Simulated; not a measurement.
Consider SnPbSe2.

Input file:

```
crystal:
  lattice:
    - [4.1479572876, 0.0, 0.0]
    - [-2.0739786438, 3.5922363849, 0.0]
    - [0.0, 0.0, 7.8373787955]
  atoms:
    - { symbol: Sn, position: [0.0, 0.0, 0.5] }
    - { symbol: Pb, position: [0.0, 0.0, 0.0] }
    - { symbol: Se, position: [0.3333333333, 0.6666666667, 0.7436363295] }
    - { symbol: Se, position: [0.3333333333, 0.6666666667, 0.2563636705] }
basis:
  ecutwfc: 420
kpoints:
  mp_grid: { grid: [12, 12, 6] }
hamiltonian:
  xc: pbe
scf:
  occupations: { method: fermi_dirac, width: 0.15 }
output:
  forces: true
  stress: true
  eigenvalues: true
  write_density: true
  write_potential: true
  elf: true
  volumetric_format: npy
relax:
  adjacent_minimum: "off"
  f_tol: 0.001
  max_steps: 60
  cell: { stress_tol: 0.01 }
```

Launched as:

```sh
dft run input.yaml --threads 1 --pin off --max-ram 2560MiB --backend cpu --events-out ev --progress --plain --runs-dir out
```

Below, planes, directions and counts refer to the conventional cell (a = 4.14 Å, b = 4.14 Å, c = 7.85 Å, α = 90.00°, β = 90.00°, γ = 120.00°).

The fields are those of the run's last geometry, not of the input's.

Space group P-6m2; a structure generated by program, which may or may not match a known phase.

These are results of DFT PBE, scalar-relativistic, plane waves, PAW, not measurements.

What can the converged valence pseudo-density and electron localisation function tell about the bonding?

Answer. Sn–Se (3.06 Å): the density is about 0.21 e/Å³ at the midpoint; the ELF is about 0.40 at the midpoint.
Pb–Se (3.13 Å): ρ at the midpoint is about 0.19 e/Å³; the ELF is about 0.25 at the midpoint.

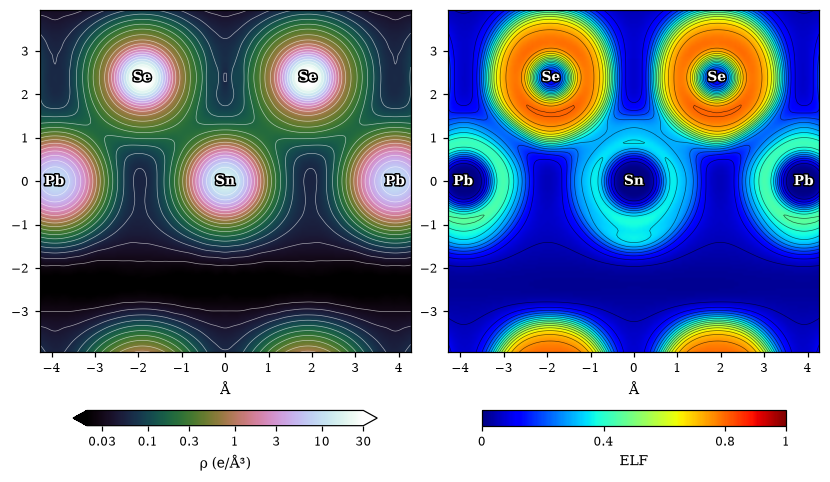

Computed valence pseudo-density and electron localisation function on the (110) plane of the conventional cell, in this order. 

The PBE cell relaxation behind this (4 atoms in its input) took 3.5 min (wall time) on one thread of Arm Neoverse N1, with a peak memory of 0.54 GiB. The host was shared with other jobs. The program was a development build.
